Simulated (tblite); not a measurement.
## C₅H₆F₃NO: saddle-point search

- system: C₅H₆F₃NO, SMILES C=CN(C)C(=O)C(F)(F)F
- method: GFN2-xTB saddle search (eigenvector following) and harmonic vibrations, gas phase (tblite 0.8.0)

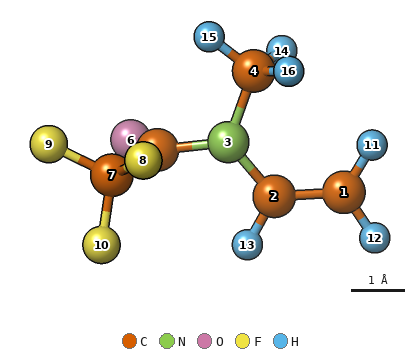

**Figure 1.** The input geometry (ball-and-stick view, seen at a tilt; atoms are numbered from 1 in the order of the input). Bond lengths as drawn: C–C 1.32 to 1.57 Å, C–F 1.33 to 1.34 Å, C–H 1.07 to 1.09 Å, C–N 1.39 to 1.45 Å and C–O 1.19 Å.

### The input
```
{"job": {"xc": "GFN2-xTB", "basis": "xTB", "kind": "saddle"}, "charge": 0, "multiplicity": 1}
C      2.026031    -1.391655    -0.290840
C      0.728150    -1.135236    -0.347905
N      0.138670     0.108407    -0.137368
C      0.944044     1.310400    -0.021007
C     -1.195001     0.270485    -0.524807
O     -1.615353     0.482131    -1.616862
C     -2.175554     0.144840     0.699714
F     -1.546486     0.378274     1.856363
F     -3.184129     1.014520     0.609409
F     -2.700809    -1.084824     0.772512
H      2.766836    -0.638039    -0.101712
H      2.377128    -2.396812    -0.425864
H      0.005940    -1.916803    -0.538373
H      1.574851     1.463532    -0.900995
H      0.286241     2.169052     0.099944
H      1.569440     1.221730     0.867792
```

The first line tells a small driver script what to run in tblite; the rest is the geometry in Å.

Machine: 1 CPU thread, shared host.

Command:
```bash
OMP_NUM_THREADS=1 python <driver script> task.json out
```

### What the program printed
```
step      E/eV     max force
  0    -949.71053   0.0531
  1    -949.71580   0.1162
  2    -949.71337   0.0441
  3    -949.71678   0.0261
  4    -949.71971   0.1432
  5    -949.71868   0.0301
  6    -949.72076   0.0162
  7    -949.72333   0.0486
  8    -949.72190   0.0152
  9    -949.72342   0.0207
 10    -949.72486   0.0248
 11    -949.72627   0.0181
 12    -949.72805   0.0310
 13    -949.72963   0.0411
 14    -949.73102   0.0518
 15    -949.73201   0.0398
 16    -949.73375   0.0370
 17    -949.73544   0.1332
 18    -949.73471   0.0187
 19    -949.73588   0.0428
 20    -949.73519   0.0112
 21    -949.73585   0.0117
 22    -949.73650   0.0179
 23    -949.73712   0.0192
 24    -949.73772   0.0181
 25    -949.73849   0.0272
 26    -949.73923   0.0191
 27    -949.74006   0.0486
 28    -949.73961   0.0095
 29    -949.74009   0.0169
 30    -949.74054   0.0195
 31    -949.74096   0.0118
 32    -949.74143   0.0294
 33    -949.74117   0.0067
 34    -949.74143   0.0105
 35    -949.74168   0.0122
 36    -949.74189   0.0073
 37    -949.74214   0.0183
 38    -949.74233   0.0226
 39    -949.74248   0.0227
 40    -949.74257   0.0233
 41    -949.74261   0.0054
 42    -949.74262   0.0030
lowest wavenumbers (cm-1): -170.9 23.9 72.0 129.6 152.0 182.7
```

### Trajectory as extended XYZ (Å, eV, eV/Å), 12 frames, from step=0 to step=42
```
16
Properties=species:S:1:pos:R:3:forces:R:3 step=0 energy=-949.71053
C     2.0260   -1.3917   -0.2908    0.0050  -0.0020  -0.0010
C     0.7281   -1.1352   -0.3479    0.0010  -0.0030   0.0070
N     0.1387    0.1084   -0.1374   -0.0060  -0.0090   0.0210
C     0.9440    1.3104   -0.0210    0.0000  -0.0070  -0.0040
C    -1.1950    0.2705   -0.5248    0.0220   0.0060   0.0480
O    -1.6154    0.4821   -1.6169    0.0000   0.0450  -0.0280
C    -2.1756    0.1448    0.6997   -0.0050   0.0040   0.0000
F    -1.5465    0.3783    1.8564   -0.0160   0.0050   0.0030
F    -3.1841    1.0145    0.6094   -0.0210  -0.0120   0.0000
F    -2.7008   -1.0848    0.7725    0.0100  -0.0050  -0.0160
H     2.7668   -0.6380   -0.1017    0.0030   0.0000  -0.0060
H     2.3771   -2.3968   -0.4259    0.0060   0.0000   0.0000
H     0.0059   -1.9168   -0.5384    0.0050  -0.0080   0.0070
H     1.5749    1.4635   -0.9010   -0.0130  -0.0140  -0.0150
H     0.2862    2.1691    0.0999   -0.0010  -0.0070  -0.0060
H     1.5694    1.2217    0.8678    0.0120   0.0060  -0.0110
16
Properties=species:S:1:pos:R:3:forces:R:3 step=3 energy=-949.71678
C     2.0414   -1.3825   -0.3219   -0.0220   0.0020  -0.0030
C     0.7390   -1.1426   -0.3337    0.0140   0.0020   0.0100
N     0.1376    0.0863   -0.0554    0.0100  -0.0010  -0.0050
C     0.9454    1.2947   -0.0078    0.0050  -0.0070   0.0020
C    -1.1824    0.2652   -0.4918    0.0010   0.0060  -0.0020
O    -1.5630    0.4652   -1.6015    0.0150   0.0040   0.0210
C    -2.2021    0.1652    0.6994    0.0050   0.0070  -0.0060
F    -1.6175    0.4105    1.8757   -0.0070   0.0120  -0.0010
F    -3.2107    1.0287    0.5649   -0.0100  -0.0030  -0.0110
F    -2.7256   -1.0661    0.7625    0.0010  -0.0170  -0.0010
H     2.7783   -0.6247   -0.1336    0.0010   0.0010  -0.0070
H     2.4026   -2.3796   -0.4887   -0.0040   0.0050  -0.0040
H     0.0223   -1.9302   -0.5198    0.0010  -0.0020   0.0070
H     1.5357    1.4233   -0.9201   -0.0160  -0.0040   0.0060
H     0.2903    2.1548    0.1173    0.0020  -0.0010   0.0090
H     1.6087    1.2316    0.8547    0.0040  -0.0030  -0.0150
16
Properties=species:S:1:pos:R:3:forces:R:3 step=7 energy=-949.72333
C     2.0402   -1.3832   -0.3467   -0.0090   0.0040  -0.0020
C     0.7378   -1.1462   -0.3177    0.0080  -0.0040   0.0020
N     0.1393    0.0804   -0.0167   -0.0020   0.0020   0.0010
C     0.9515    1.2868    0.0121    0.0070   0.0110   0.0060
C    -1.1714    0.2697   -0.4815    0.0000   0.0040  -0.0040
O    -1.5259    0.4688   -1.5999    0.0070  -0.0010   0.0100
C    -2.2145    0.1766    0.6871   -0.0200   0.0040   0.0180
F    -1.6718    0.5012    1.8656   -0.0290   0.0000  -0.0390
F    -3.2610    0.9819    0.4905    0.0290  -0.0370   0.0020
F    -2.6785   -1.0774    0.7918    0.0160   0.0360   0.0070
H     2.7823   -0.6241   -0.1847   -0.0040  -0.0030  -0.0070
H     2.3975   -2.3804   -0.5210   -0.0010   0.0000  -0.0030
H     0.0179   -1.9363   -0.4800    0.0020   0.0010   0.0060
H     1.4887    1.4381   -0.9298   -0.0150   0.0020   0.0170
H     0.3053    2.1436    0.1977    0.0170  -0.0160   0.0070
H     1.6625    1.2005    0.8332   -0.0070  -0.0010  -0.0200
16
Properties=species:S:1:pos:R:3:forces:R:3 step=11 energy=-949.72627
C     2.0389   -1.3840   -0.3576   -0.0030   0.0010  -0.0020
C     0.7371   -1.1479   -0.3087    0.0020  -0.0010   0.0010
N     0.1401    0.0787   -0.0016    0.0000   0.0000   0.0020
C     0.9540    1.2843    0.0214    0.0030   0.0030   0.0030
C    -1.1663    0.2715   -0.4788    0.0010   0.0020  -0.0010
O    -1.5091    0.4712   -1.6008    0.0040   0.0010   0.0030
C    -2.2194    0.1806    0.6798   -0.0060   0.0020   0.0040
F    -1.6966    0.5406    1.8563   -0.0110   0.0080  -0.0120
F    -3.2801    0.9581    0.4562    0.0030  -0.0150  -0.0050
F    -2.6576   -1.0802    0.8061    0.0090   0.0080   0.0050
H     2.7832   -0.6237   -0.2126   -0.0010  -0.0010  -0.0060
H     2.3941   -2.3820   -0.5315   -0.0010   0.0000  -0.0030
H     0.0158   -1.9397   -0.4558    0.0000   0.0000   0.0040
H     1.4622    1.4524   -0.9333   -0.0070   0.0020   0.0060
H     0.3146    2.1373    0.2425    0.0070  -0.0060   0.0070
H     1.6891    1.1830    0.8183    0.0000  -0.0030  -0.0070
16
Properties=species:S:1:pos:R:3:forces:R:3 step=15 energy=-949.73201
C     2.0341   -1.3854   -0.3910   -0.0180   0.0120   0.0020
C     0.7348   -1.1532   -0.2842    0.0180  -0.0110  -0.0030
N     0.1422    0.0739    0.0370    0.0000   0.0030  -0.0050
C     0.9610    1.2767    0.0495    0.0140   0.0200   0.0070
C    -1.1527    0.2758   -0.4727   -0.0010   0.0050  -0.0050
O    -1.4645    0.4785   -1.6033    0.0040   0.0000   0.0120
C    -2.2322    0.1910    0.6596    0.0090   0.0080  -0.0040
F    -1.7643    0.6495    1.8250    0.0010   0.0140   0.0020
F    -3.3285    0.8890    0.3639   -0.0120  -0.0030  -0.0100
F    -2.5999   -1.0834    0.8509    0.0030  -0.0190   0.0080
H     2.7828   -0.6205   -0.2978   -0.0160  -0.0130  -0.0020
H     2.3845   -2.3856   -0.5628   -0.0010   0.0000  -0.0020
H     0.0110   -1.9506   -0.3849    0.0110   0.0090  -0.0010
H     1.4010    1.4867   -0.9316   -0.0140  -0.0040   0.0370
H     0.3406    2.1191    0.3549    0.0260  -0.0260  -0.0080
H     1.7503    1.1384    0.7874   -0.0270   0.0060  -0.0270
16
Properties=species:S:1:pos:R:3:forces:R:3 step=19 energy=-949.73588
C     2.0257   -1.3914   -0.4040   -0.0010   0.0000  -0.0010
C     0.7282   -1.1542   -0.2928   -0.0010   0.0000  -0.0010
N     0.1410    0.0727    0.0407   -0.0020   0.0010   0.0000
C     0.9662    1.2711    0.0661    0.0000   0.0000   0.0020
C    -1.1504    0.2857   -0.4736    0.0000   0.0000  -0.0020
O    -1.4560    0.4996   -1.6037    0.0010   0.0020   0.0040
C    -2.2316    0.1962    0.6555   -0.0190  -0.0030   0.0180
F    -1.7995    0.7521    1.7939   -0.0210  -0.0090  -0.0340
F    -3.3696    0.8030    0.3167    0.0290  -0.0280   0.0120
F    -2.5168   -1.0876    0.9206    0.0120   0.0410   0.0020
H     2.7777   -0.6311   -0.3058   -0.0010  -0.0010  -0.0010
H     2.3713   -2.3918   -0.5850   -0.0010   0.0000  -0.0020
H     0.0012   -1.9473   -0.3990   -0.0010   0.0010  -0.0010
H     1.4022    1.4928   -0.9130    0.0000   0.0000   0.0020
H     0.3528    2.1117    0.3865    0.0010  -0.0010   0.0020
H     1.7576    1.1185    0.7970    0.0000  -0.0020   0.0010
16
Properties=species:S:1:pos:R:3:forces:R:3 step=22 energy=-949.73650
C     2.0245   -1.3923   -0.4062   -0.0010  -0.0010  -0.0010
C     0.7272   -1.1543   -0.2945   -0.0010   0.0000  -0.0010
N     0.1408    0.0724    0.0412   -0.0010   0.0000   0.0000
C     0.9670    1.2701    0.0688    0.0000  -0.0010   0.0010
C    -1.1502    0.2871   -0.4738    0.0000   0.0010  -0.0010
O    -1.4548    0.5029   -1.6038    0.0010   0.0020   0.0010
C    -2.2315    0.1970    0.6549   -0.0070  -0.0010   0.0070
F    -1.8062    0.7684    1.7877   -0.0100   0.0020  -0.0140
F    -3.3752    0.7881    0.3100    0.0090  -0.0150   0.0020
F    -2.5033   -1.0864    0.9326    0.0090   0.0150   0.0040
H     2.7771   -0.6328   -0.3068    0.0000  -0.0010  -0.0010
H     2.3692   -2.3927   -0.5888   -0.0010   0.0000  -0.0020
H    -0.0004   -1.9467   -0.4020   -0.0010   0.0000  -0.0010
H     1.4030    1.4934   -0.9098    0.0000   0.0000   0.0020
H     0.3544    2.1105    0.3911    0.0010  -0.0010   0.0020
H     1.7584    1.1152    0.7993    0.0000  -0.0020   0.0010
16
Properties=species:S:1:pos:R:3:forces:R:3 step=26 energy=-949.73923
C     2.0179   -1.3972   -0.4179    0.0000   0.0000  -0.0010
C     0.7215   -1.1551   -0.3039    0.0000   0.0000  -0.0010
N     0.1395    0.0706    0.0436   -0.0010   0.0000   0.0000
C     0.9713    1.2642    0.0836    0.0000   0.0000   0.0010
C    -1.1488    0.2948   -0.4748    0.0000   0.0000  -0.0010
O    -1.4485    0.5217   -1.6038    0.0010   0.0010   0.0020
C    -2.2311    0.2013    0.6521   -0.0070  -0.0010   0.0080
F    -1.8430    0.8565    1.7533   -0.0100  -0.0020  -0.0150
F    -3.4046    0.7068    0.2745    0.0120  -0.0130   0.0040
F    -2.4306   -1.0784    0.9987    0.0060   0.0180   0.0020
H     2.7736   -0.6418   -0.3114    0.0000  -0.0010  -0.0010
H     2.3586   -2.3972   -0.6100   -0.0010   0.0000  -0.0020
H    -0.0090   -1.9437   -0.4187    0.0000   0.0000  -0.0010
H     1.4080    1.4960   -0.8928    0.0000   0.0000   0.0010
H     0.3628    2.1039    0.4155    0.0010  -0.0010   0.0020
H     1.7623    1.0976    0.8118    0.0000  -0.0010   0.0010
16
Properties=species:S:1:pos:R:3:forces:R:3 step=30 energy=-949.74054
C     2.0142   -1.4000   -0.4257    0.0000   0.0000  -0.0010
C     0.7185   -1.1558   -0.3092    0.0000   0.0000   0.0000
N     0.1390    0.0692    0.0456   -0.0010   0.0000   0.0000
C     0.9738    1.2604    0.0930    0.0000   0.0000   0.0010
C    -1.1476    0.2989   -0.4750    0.0000   0.0000  -0.0010
O    -1.4441    0.5325   -1.6034    0.0010   0.0010   0.0020
C    -2.2311    0.2039    0.6503   -0.0080  -0.0010   0.0090
F    -1.8686    0.9091    1.7297   -0.0100  -0.0050  -0.0160
F    -3.4198    0.6561    0.2536    0.0140  -0.0120   0.0060
F    -2.3881   -1.0691    1.0398    0.0040   0.0190   0.0000
H     2.7717   -0.6468   -0.3158    0.0000  -0.0010   0.0000
H     2.3525   -2.3996   -0.6236   -0.0010   0.0000  -0.0010
H    -0.0137   -1.9423   -0.4278    0.0000   0.0000  -0.0010
H     1.4102    1.4980   -0.8822    0.0000   0.0000   0.0010
H     0.3680    2.0992    0.4316    0.0010  -0.0010   0.0010
H     1.7653    1.0864    0.8190    0.0000  -0.0010   0.0010
16
Properties=species:S:1:pos:R:3:forces:R:3 step=34 energy=-949.74143
C     2.0112   -1.4023   -0.4326    0.0000   0.0000  -0.0010
C     0.7160   -1.1564   -0.3138    0.0000   0.0000   0.0000
N     0.1386    0.0679    0.0474    0.0000   0.0000   0.0000
C     0.9761    1.2570    0.1011    0.0000   0.0000   0.0010
C    -1.1466    0.3020   -0.4749    0.0000   0.0000   0.0000
O    -1.4404    0.5415   -1.6029    0.0000   0.0010   0.0010
C    -2.2313    0.2061    0.6488   -0.0040   0.0000   0.0040
F    -1.8922    0.9530    1.7079   -0.0050  -0.0020  -0.0080
F    -3.4311    0.6120    0.2368    0.0070  -0.0070   0.0030
F    -2.3527   -1.0584    1.0754    0.0030   0.0100   0.0010
H     2.7702   -0.6510   -0.3199    0.0000   0.0000   0.0000
H     2.3475   -2.4016   -0.6357    0.0000   0.0000  -0.0010
H    -0.0176   -1.9411   -0.4355    0.0000   0.0000  -0.0010
H     1.4121    1.4997   -0.8730    0.0000   0.0000   0.0010
H     0.3723    2.0949    0.4457    0.0000   0.0000   0.0010
H     1.7679    1.0767    0.8252    0.0000  -0.0010   0.0000
16
Properties=species:S:1:pos:R:3:forces:R:3 step=38 energy=-949.74233
C     2.0067   -1.4059   -0.4439    0.0000   0.0000   0.0000
C     0.7124   -1.1575   -0.3214    0.0000   0.0000   0.0000
N     0.1382    0.0655    0.0500   -0.0010   0.0000   0.0000
C     0.9796    1.2514    0.1141    0.0000   0.0000   0.0000
C    -1.1450    0.3068   -0.4746    0.0000   0.0000  -0.0010
O    -1.4346    0.5560   -1.6015    0.0000   0.0000   0.0020
C    -2.2317    0.2096    0.6468   -0.0090  -0.0010   0.0110
F    -1.9321    1.0213    1.6707   -0.0080  -0.0120  -0.0160
F    -3.4465    0.5404    0.2119    0.0180  -0.0080   0.0090
F    -2.2977   -1.0372    1.1329    0.0000   0.0220  -0.0050
H     2.7680   -0.6577   -0.3261    0.0000   0.0000   0.0000
H     2.3400   -2.4045   -0.6553    0.0000   0.0000   0.0000
H    -0.0234   -1.9393   -0.4486    0.0000   0.0000   0.0000
H     1.4155    1.5022   -0.8580    0.0000   0.0000   0.0010
H     0.3790    2.0878    0.4675    0.0000   0.0000   0.0000
H     1.7716    1.0612    0.8354    0.0000   0.0000   0.0000
16
Properties=species:S:1:pos:R:3:forces:R:3 step=42 energy=-949.74262
C     2.0031   -1.4090   -0.4536    0.0000   0.0000   0.0000
C     0.7095   -1.1584   -0.3284    0.0000   0.0000   0.0000
N     0.1382    0.0633    0.0518    0.0000   0.0000   0.0000
C     0.9827    1.2464    0.1252    0.0000   0.0000   0.0000
C    -1.1435    0.3106   -0.4739    0.0000   0.0000   0.0000
O    -1.4301    0.5683   -1.5996    0.0000   0.0000   0.0000
C    -2.2321    0.2125    0.6455   -0.0010   0.0000   0.0010
F    -1.9695    1.0773    1.6357   -0.0010  -0.0020  -0.0020
F    -3.4562    0.4772    0.1933    0.0020  -0.0010   0.0010
F    -2.2522   -1.0136    1.1830    0.0000   0.0020  -0.0010
H     2.7663   -0.6636   -0.3312    0.0000   0.0000   0.0000
H     2.3337   -2.4069   -0.6725    0.0000   0.0000   0.0000
H    -0.0281   -1.9376   -0.4608    0.0000   0.0000   0.0000
H     1.4190    1.5041   -0.8449    0.0000   0.0000   0.0000
H     0.3845    2.0814    0.4860    0.0000   0.0000   0.0000
H     1.7746    1.0479    0.8445    0.0000   0.0000   0.0000
```

### Results in brief

| quantity | value |
| --- | --- |
| outcome | converged |
| total energy | −949.7426 eV |
| point group | C1 |
| wall time | 10 s |
| peak memory | 0.2 GiB |

Hardware used: one thread of Arm Neoverse V1. The machine was shared with other jobs.
